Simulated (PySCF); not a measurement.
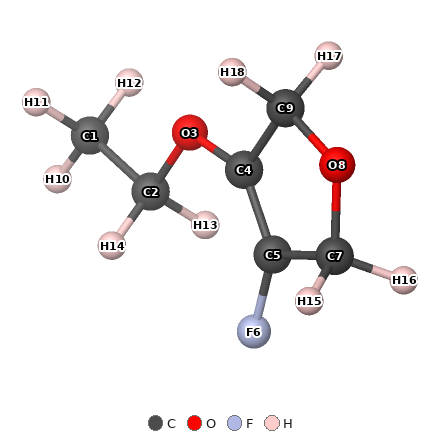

C₆H₉FO₂, SMILES CCOC1=C(F)COC1. Vertical core-electron binding energies by ΔSCF (SCAN, pcX-2 on the ionised atom, pcseg-1 elsewhere, spin-free X2C; PySCF, at a PBE0-D3(BJ)/def2-SVP geometry (no frequency check)), gas phase, against the vacuum level. One atom of each kind was ionised; within a panel, areas follow the number of like atoms, each panel is scaled alone, Gaussians of 0.8 eV full width. Only the regions named are shown. Lines closer than the width merge in the curve.

Predict the C 1s, O 1s and F 1s photoelectron lines.

| level | atoms | binding energy (eV) |
| --- | --- | --- |
| C 1s | C2 | 292.5 |
| C 1s | C7 | 292.5 |
| C 1s | C9 | 292.4 |
| C 1s | C5 | 292.2 |
| C 1s | C4 | 292.0 |
| C 1s | C1 | 291.0 |
| O 1s | O3 | 539.1 |
| O 1s | O8 | 538.6 |
| F 1s | F6 | 693.1 |

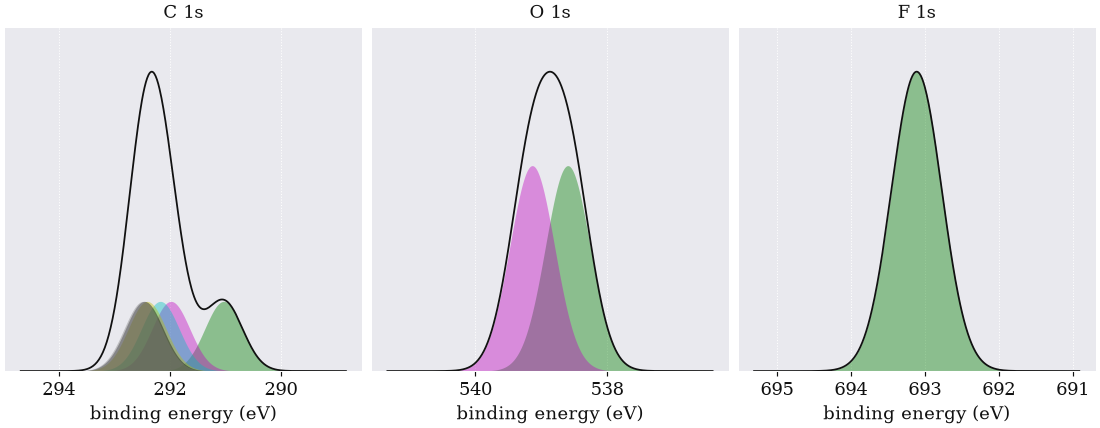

Caveats: one conformer of a flexible molecule.

Time and hardware: a run of the PySCF calculation behind this (18 atoms in its input) took 3.2 min on one thread of Intel Xeon Platinum 8259CL, with a peak memory of 0.64 GiB. The host was shared with other jobs.
